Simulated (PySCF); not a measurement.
# ClF2Sb (SMILES [F][Sb]([F])[Cl]), step by step

Wanted: a transition-state search (HF/def2-SVP), then a single-point energy, then a single-point energy (MP2/TZP) of ClF2Sb. 

The calculation is run with PySCF 2.14.0.

### 1 The system as given

The species is ClF2Sb (4 atoms), typed as a singlet with charge 0. As SMILES, `[F][Sb]([F])[Cl]`. The run starts from this shape.

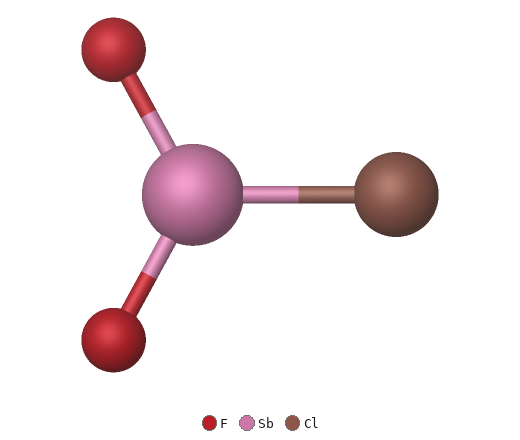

Viewed from a chosen angle; fluorine red, antimony pink, chlorine brown.

### 2 A transition-state search at HF/def2-SVP (core potential, max memory mb 1860) (run 1)

File calc.py:

```python
from pyscf import gto
from pyscf.geomopt.geometric_solver import kernel as optimise

mol = gto.M(
    atom='''
F   -0.525730   0.490464   1.974803
Sb   0.373400   0.617600   0.314900
F    2.126660  -0.039916   0.043367
Cl  -0.722180   1.624052  -1.465913
''',
    charge=0,
    max_memory=1860,
    ecp={'Sb': 'def2-svp'},
    basis='def2-svp',
    spin=0,
    verbose=3,
)

mf = mol.RHF()
converged, mol_eq = optimise(mf, maxsteps=60, transition=True, hessian=True)
print('converged:', converged)
print(mol_eq.tostring())

mf.reset(mol_eq)
mol = mol_eq
mf.kernel()
etot = mf.e_tot
print(f'total energy: {etot:.8f} hartree')
```

The run is started by

```sh
$ OMP_NUM_THREADS=1 python calc.py
```

The log of the run:

```text
converged SCF energy = -897.2815342199

[... 60 lines left out ...]
3 Imaginary Frequencies (cm^-1): 405.713i 219.058i 160.395i
[... 23 lines left out ...]
converged SCF energy = -897.284485743001
[... 119 lines left out ...]
converged SCF energy = -897.297796396084
[... 119 lines left out ...]
converged SCF energy = -897.310182586035
[... 119 lines left out ...]
converged SCF energy = -897.324412416244
[... 12 lines left out ...]
Geometry optimization cycle 21
Cartesian coordinates (Angstrom)
 Atom        New coordinates             dX        dY        dZ
   F  -0.985330   0.728362   1.831275   -0.007308  0.006780 -0.012094
  Sb   0.584391   0.423844   0.657852    0.006655 -0.006115  0.010819
   F   2.179888   0.095443  -0.473621   -0.007492  0.006817 -0.011962
  Cl  -0.526799   1.444552  -1.148349    0.008145 -0.007482  0.013238
```

Run time: 6 min. Hardware: 1 thread of Intel Xeon at 2.50GHz (Skylake/Cascade Lake), shared host.

Time ran out before the run finished.

### 3 The energy at HF/def2-SVP (core potential, max memory mb 1860) (run 4)

File input.py:

```python
from pyscf import gto, scf

mol = gto.M(
    atom='F -0.767400 -0.413500 1.417300; Sb 0.373400 0.617600 0.314900; F 1.445500 -0.856000 -0.194100; Cl -0.995900 0.591600 -1.558300',
    basis='def2-svp',
    ecp={'Sb': 'def2-svp'},
    verbose=4,
    max_memory=1860,
)

hf = scf.RHF(mol)
hf.kernel()

e_final = hf.e_tot
print('Final energy', e_final)
```

The run is started by

```sh
$ OMP_NUM_THREADS=1 python input.py
```

The log of the run:

```text
PySCF version 2.14.0

[... 58 lines left out ...]
converged SCF energy = -897.402075262427
Final energy -897.402075262427
```

It took 3.6 s on 1 thread of Intel Xeon at 2.50GHz (Skylake/Cascade Lake), shared host; peak memory 0.12 GiB.

### 4 A single-point energy at MP2/TZP (sfX2C, density fitting, max memory mb 1860) (run 6)

File input.py:

```python
from pyscf import gto, scf, mp
from pyscf import df

molecule = gto.Mole()
molecule.atom = [
    ('F', (-0.767400, -0.413500, 1.417300)),
    ('Sb', (0.373400, 0.617600, 0.314900)),
    ('F', (1.445500, -0.856000, -0.194100)),
    ('Cl', (-0.995900, 0.591600, -1.558300)),
]
molecule.charge = 0
molecule.verbose = 4
molecule.max_memory = 1860
molecule.basis = 'tzp'
molecule.build()

mf = scf.RHF(molecule)
mf = mf.sfx2c1e()
mf = mf.density_fit(auxbasis=df.aug_etb(molecule, beta=2.0))
mf.kernel()

pt = mp.MP2(mf, frozen=25).run()
e_final = pt.e_tot
print(f'total energy: {e_final:.8f} hartree')
```

The run is started by

```sh
$ OMP_NUM_THREADS=1 python input.py
```

The log of the run:

```text
PySCF version 2.14.0

[... 82 lines left out ...]
converged SCF energy = -7114.36116083109
[... 1 line left out ...]
******** <class 'pyscf.mp.dfmp2.DFRMP2'> ********
nocc = 18, nmo = 150
frozen orbitals 25
E(DFRMP2) = -7115.68021200388  E_corr = -1.31905117279118
E(SCS-DFRMP2) = -7115.59492309538  E_corr = -1.23376226429042
E_corr(same-spin) = -0.402806703529612
E_corr(oppo-spin) = -0.916244469261565
total energy: -7115.68021200 hartree
```

It took 17 s on 1 thread of Intel Xeon at 2.50GHz (Skylake/Cascade Lake), shared host; peak memory 0.38 GiB.

### 5 What came out

| quantity | value |
| --- | --- |
| run 4, HF/def2-SVP: total energy | -897.40208 Eh |
| run 4, HF/def2-SVP: dipole moment | 3.98 D |
| run 4, HF/def2-SVP: HOMO energy | -11.85 eV |
| run 4, HF/def2-SVP: LUMO energy | 1.54 eV |
| run 4, HF/def2-SVP: HOMO–LUMO gap | 13.39 eV |
| run 6, MP2/TZP: total energy | -7115.68021 Eh |
| run 6, MP2/TZP: dipole moment (Hartree–Fock density) | 3.68 D |
| run 6, MP2/TZP: HOMO energy (Hartree–Fock orbitals) | -12.61 eV |
| run 6, MP2/TZP: LUMO energy (Hartree–Fock orbitals) | 1.07 eV |
| run 6, MP2/TZP: HOMO–LUMO gap (Hartree–Fock orbitals) | 13.68 eV |
| run 6, MP2/TZP: correlation energy (25 core orbitals frozen) | -1319.1 mEh |
| run 1, HF/def2-SVP | no result (timeout) |

Mulliken charges (run 4, HF/def2-SVP) run from -0.56 on F1 to +1.48 on Sb2. 1 of the 3 runs gave no usable result.
